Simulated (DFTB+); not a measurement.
# Geometry relaxation, with input and output: BH$_{2}$I

The run: geometry relaxation of BH$_{2}$I. Method and program: GFN1-xTB, R-SCC, dispersion built in (DFTB+ 25.1).

The geometry comes from this level: GFN2-xTB.

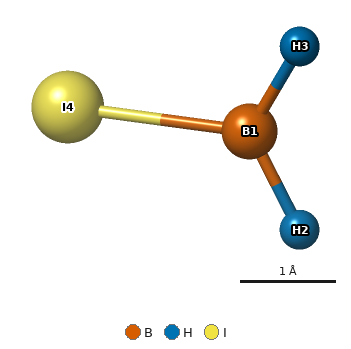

*The structure as given in the input (ball-and-stick view, seen at a tilt; atoms are numbered from 1 in the order of the input).*

Bond lengths as drawn: B–H 1.17 Å and B–I 2.08 Å.

### The input (dftb_in.hsd)
```
Geometry = xyzFormat {
  <<< "input.xyz"
}

Driver = GeometryOptimisation {
  Optimiser = Rational {}
  MaxSteps = 200
  Convergence = {
    GradElem = 0.01
  }
  AppendGeometries = Yes
}

Hamiltonian = xTB {
  Method = "GFN1-xTB"
  Charge = 0
  SCCTolerance = 1e-08
  Filling = Fermi {
    Temperature [Kelvin] = 300
  }
}

Analysis = {
  PrintForces = Yes
}

Options = {
  WriteResultsTag = Yes
}

ParserOptions = {
  ParserVersion = 14
}
```

### File input.xyz
```
4

B      0.120270     0.200400     0.009210
H      1.285620     0.164580     0.040540
H     -0.456840     1.213900     0.007680
I     -0.949040    -1.578880    -0.057440
```

Hardware: 1 thread of AMD EPYC (Zen 3), 32 GiB of memory available, shared host.

Launched with:
```bash
dftb+ > dftb.out
```

### The program's output
```
|  DFTB+ development version (commit: a23bfb2)

Reading input file 'dftb_in.hsd'
Parser version: 14

--------------------------------------------------------------------------------

Processed input in HSD format written to 'dftb_pin.hsd'

Starting initialization...
--------------------------------------------------------------------------------
OpenMP threads:              1
Chosen random seed:          236422880
Current stacksize:           unlimited
Mode:                        Geometry optimisation relaxation
Self consistent charges:     Yes
SCC-tolerance:                 0.100000E-07
Max. scc iterations:                    100
Shell resolved Hubbard:      Yes
Spin polarisation:           No
Nr. of up electrons:             6.000000
Nr. of down electrons:           6.000000
Periodic boundaries:         No
Electronic solver:           Relatively robust
Mixer:                       Broyden mixer
Mixing parameter:                  0.200000
Nr. of chrg. vec. in memory:            100
Max. SCC-cycles:                        100
Max. nr. of geometry steps:             200
tblite library version:      0.3.0
-> parametrization:          GFN1-xTB
-> repulsion:                Yes
-> dispersion:               Yes
-> halogen bonding:          Yes
-> electrostatics:           Yes
   -> isotropic:             Yes
   -> anisotropic:           No
   -> third-order:           Yes
Electronic temperature:              0.950045E-03 H      0.258520E-01 eV
Initial charges:             Set automatically (system chrg:   0.000E+00)
Included shells:             B:  s, p
                             H:  s, s2
                             I:  s, p, d
Extra options:
                             Mulliken analysis
                             Force calculation
Force type                   original

--------------------------------------------------------------------------------

***  Geometry step: 0

 iSCC Total electronic   Diff electronic      SCC error
    1   -0.64485963E+01    0.00000000E+00    0.10441250E+01
    2   -0.64518342E+01   -0.64485963E+01    0.81505646E+00
    3   -0.64489646E+01   -0.32379782E-02    0.22883537E+00
    4   -0.64458726E+01    0.28696196E-02    0.19299703E+00
    5   -0.64515304E+01    0.30920442E-02    0.11710002E+00
    6   -0.64533030E+01   -0.56578653E-02    0.14381584E-01
    7   -0.64533297E+01   -0.17725727E-02    0.77403863E-03
    8   -0.64533295E+01   -0.26694437E-04    0.15616071E-02
    9   -0.64533299E+01    0.16720270E-06    0.11247937E-03
   10   -0.64533299E+01   -0.32213264E-06    0.12585519E-05
   11   -0.64533299E+01   -0.19666526E-08    0.13046165E-06
   12   -0.64533299E+01   -0.24691360E-12    0.12725806E-07
   13   -0.64533299E+01   -0.26645353E-14    0.21049151E-07
   14   -0.64533299E+01    0.17763568E-14    0.95665698E-11

Total Energy:                       -6.4043564600 H         -174.2714 eV
Extrapolated to 0K:                 -6.4043564600 H         -174.2714 eV
Total Mermin free energy:           -6.4043564600 H         -174.2714 eV
Force related energy:               -6.4043564600 H         -174.2714 eV

total energy  -6.4043565E+00 H       energy change -6.4043565E+00 H
gradient norm  3.7624992E-02 H/a0    max. gradient  2.6872761E-02 H/a0
step length    0.0000000E+00 a0      max. step      0.0000000E+00 a0

--------------------------------------------------------------------------------

***  Geometry step: 1

 iSCC Total electronic   Diff electronic      SCC error
    1   -0.64511512E+01    0.00000000E+00    0.16279262E-01
    2   -0.64511893E+01    0.21786754E-02    0.65469441E-02
    3   -0.64511927E+01   -0.38135550E-04    0.42896053E-02
    4   -0.64511928E+01   -0.33659319E-05    0.92840848E-03
    5   -0.64511928E+01   -0.12758239E-06    0.19086287E-03
    6   -0.64511928E+01   -0.18001723E-07    0.45861439E-06
    7   -0.64511928E+01   -0.67784338E-08    0.62959625E-07
    8   -0.64511928E+01   -0.47073456E-13    0.99031218E-08

Total Energy:                       -6.4054526975 H         -174.3012 eV
Extrapolated to 0K:                 -6.4054526975 H         -174.3012 eV
Total Mermin free energy:           -6.4054526975 H         -174.3012 eV
Force related energy:               -6.4054526975 H         -174.3012 eV

total energy  -6.4054527E+00 H       energy change -1.0962376E-03 H
gradient norm  2.2183283E-02 H/a0    max. gradient  1.5474453E-02 H/a0
step length    3.7571878E-02 a0      max. step      2.6834826E-02 a0

--------------------------------------------------------------------------------

***  Geometry step: 2

 iSCC Total electronic   Diff electronic      SCC error
    1   -0.64472054E+01    0.00000000E+00    0.21927842E-01
    2   -0.64472528E+01    0.39874662E-02    0.10089262E-01
    3   -0.64472565E+01   -0.47478208E-04    0.61299332E-02
    4   -0.64472566E+01   -0.36250104E-05    0.84855578E-03
    5   -0.64472567E+01   -0.16256018E-06    0.22738661E-03
    6   -0.64472567E+01   -0.22901290E-07    0.97754457E-06
    7   -0.64472567E+01   -0.95038546E-08    0.37763084E-07
    8   -0.64472567E+01   -0.18829382E-12    0.47145441E-08

Total Energy:                       -6.4062133320 H         -174.3219 eV
Extrapolated to 0K:                 -6.4062133320 H         -174.3219 eV
Total Mermin free energy:           -6.4062133320 H         -174.3219 eV
Force related energy:               -6.4062133320 H         -174.3219 eV

total energy  -6.4062133E+00 H       energy change -7.6063453E-04 H
gradient norm  9.5941388E-03 H/a0    max. gradient  4.9388497E-03 H/a0
step length    5.6482359E-02 a0      max. step      3.9710357E-02 a0

Geometry converged

--------------------------------------------------------------------------------
--------------------------------------------------------------------------------
SCC                                    +       0.02 ( 74.5%)       0.05 ( 88.7%)
--------------------------------------------------------------------------------
Missing                                +       0.01 ( 25.5%)       0.01 ( 11.3%)
Total                                  =       0.03 (100.0%)       0.05 (100.0%)
--------------------------------------------------------------------------------
```

### File detailed.out
```
Fermi distribution function

Geometry optimization step: 2

********************************************************************************
 iSCC Total electronic   Diff electronic      SCC error
    8   -0.64472567E+01   -0.18829382E-12    0.47145441E-08
********************************************************************************

 Total charge:    -0.00000000

 Atomic gross charges (e)
 Atom           Charge
    1       0.20830848
    2      -0.08361605
    3      -0.08359451
    4      -0.04109792

Nr. of electrons (up):     12.00000000
Atom populations (up)
 Atom       Population
    1       2.79169152
    2       1.08361605
    3       1.08359451
    4       7.04109792

l-shell populations (up)
 Atom Sh.   l       Population
    1   1   0       1.02933010
    1   2   1       1.76236142
    2   1   0       1.07446574
    2   2   0       0.00915032
    3   1   0       1.07445421
    3   2   0       0.00914030
    4   1   0       1.98788785
    4   2   1       5.06098862
    4   3   2      -0.00777855

Orbital populations (up)
 Atom Sh.   l   m       Population  Label
    1   1   0   0       1.02933010  s
    1   2   1  -1       0.73408963  p_y
    1   2   1   0       0.21619714  p_z
    1   2   1   1       0.81207466  p_x
    2   1   0   0       1.07446574  s
    2   2   0   0       0.00915032  s2
    3   1   0   0       1.07445421  s
    3   2   0   0       0.00914030  s2
    4   1   0   0       1.98788785  s
    4   2   1  -1       1.47904198  p_y
    4   2   1   0       1.78399193  p_z
    4   2   1   1       1.79795470  p_x
    4   3   2  -2      -0.00258931  d_xy
    4   3   2  -1      -0.00002123  d_yz
    4   3   2   0      -0.00006452  d_z2
    4   3   2   1       0.00005567  d_xz
    4   3   2   2      -0.00515915  d_x2-y2

Fermi level:                        -0.3428314610 H           -9.3289 eV
Band energy:                        -6.4434979483 H         -175.3365 eV
TS:                                  0.0000000000 H            0.0000 eV
Band free energy (E-TS):            -6.4434979483 H         -175.3365 eV
Extrapolated E(0K):                 -6.4434979483 H         -175.3365 eV
Input / Output electrons (q):     12.0000000000     12.0000000000

Energy H0:                          -6.4491373652 H         -175.4900 eV
Energy SCC:                          0.0018806970 H            0.0512 eV
Total Electronic energy:            -6.4472566682 H         -175.4388 eV
Repulsive energy:                    0.0418187425 H            1.1379 eV
Halogen correction energy:           0.0000000000 H            0.0000 eV
Total energy:                       -6.4062133320 H         -174.3219 eV
Extrapolated to 0:                  -6.4062133320 H         -174.3219 eV
Total Mermin free energy:           -6.4062133320 H         -174.3219 eV
Force related energy:               -6.4062133320 H         -174.3219 eV

Non-constrained calculation

SCC converged

Full geometry written in geo_end.{xyz|gen}

Total Forces
    1     -0.002959113251     -0.004938849662     -0.000410837179
    2      0.003909248157      0.002956723039      0.000259800756
    3      0.000766207862      0.004805417996      0.000199748690
    4     -0.001716342768     -0.002823291373     -0.000048712267

Maximal derivative component:        0.493885E-02 au

Dipole moment:   -0.05960713   -0.09904445   -0.00221518 au
Dipole moment:   -0.15150623   -0.25174590   -0.00563044 Debye

Geometry converged
```

### Trajectory as extended XYZ (Å, eV, eV/Å), 3 frames, from step=0 to step=2
```
4
Properties=species:S:1:pos:R:3 step=0 energy=-174.27142
B     0.1203    0.2004    0.0092
H     1.2856    0.1646    0.0405
H    -0.4568    1.2139    0.0077
I    -0.9490   -1.5789   -0.0574
4
Properties=species:S:1:pos:R:3 step=1 energy=-174.30125
B     0.1246    0.2075    0.0093
H     1.2902    0.1666    0.0408
H    -0.4572    1.2189    0.0078
I    -0.9576   -1.5931   -0.0579
4
Properties=species:S:1:pos:R:3 step=2 energy=-174.32194
B     0.1277    0.2126    0.0092
H     1.3005    0.1713    0.0413
H    -0.4580    1.2302    0.0081
I    -0.9702   -1.6141   -0.0586
```

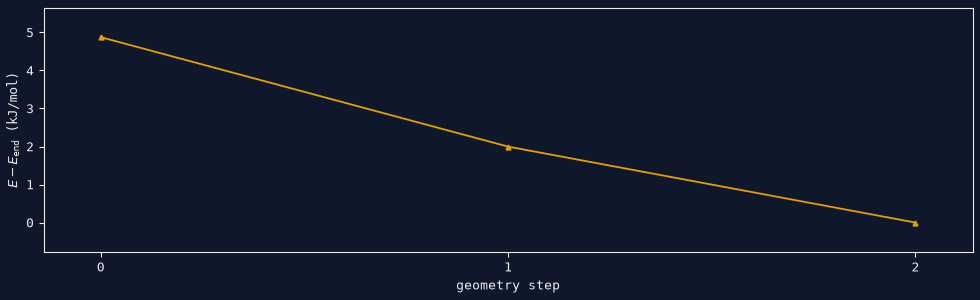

*Progress of the relaxation, step by step (steps are counted from 0).*

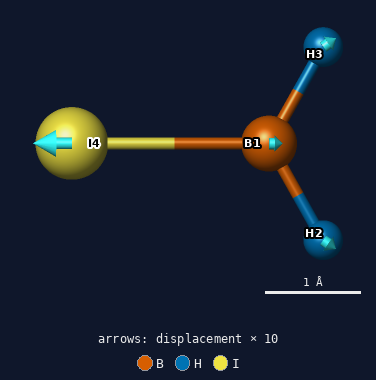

*The starting structure with the displacements as teal arrows, magnified 10 times (ball-and-stick view, seen on its broad side). The two geometries are laid on each other by the best rigid fit.*

The energy falls by 4.88 kJ/mol in 2 geometry steps. I4 moves most after the best rigid fit: 0.041 Å. By element the largest moves are I 0.041 Å, H 0.016 Å, B 0.014 Å. Among the contacts that change: B1–I4 2.077 → 2.132 Å, B1–H2 1.166 → 1.174 Å. (Atoms are counted from 1 in the order of the input.)

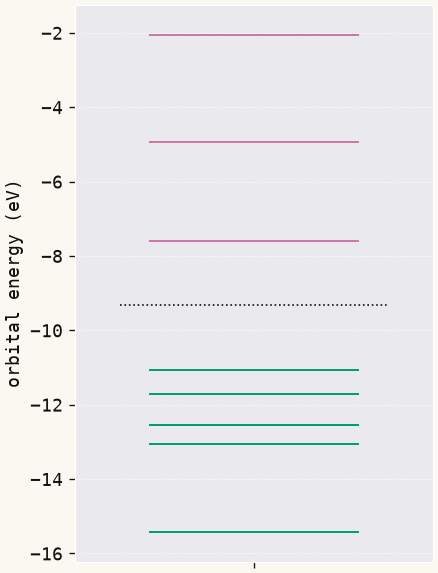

*Orbital energies near the frontier; the dotted line parts filled from empty levels, and levels within 0.02 eV of each other stand side by side.*

Highest filled −11.06 eV, lowest empty −7.59 eV, 3.47 eV apart.

### Results in brief

- outcome: converged
- Mermin free energy: −6.406213 hartree
- basis functions: 17
- largest force: 0.297 eV/Å
- HOMO: −11.06 eV
- LUMO: −7.59 eV
- dipole moment: 0.29 D
- peak memory: 0.071 GiB

Settings chosen away from the usual ones: gtol. These settings are looser than, or depart from, a standard set-up, so the numbers are not reference values for this system.

Run time: the DFTB+ run behind this (4 atoms in its input) took 0.1 s of wall time on one thread of AMD EPYC 7R43 (Zen 3). The machine was shared, so the time is rough.
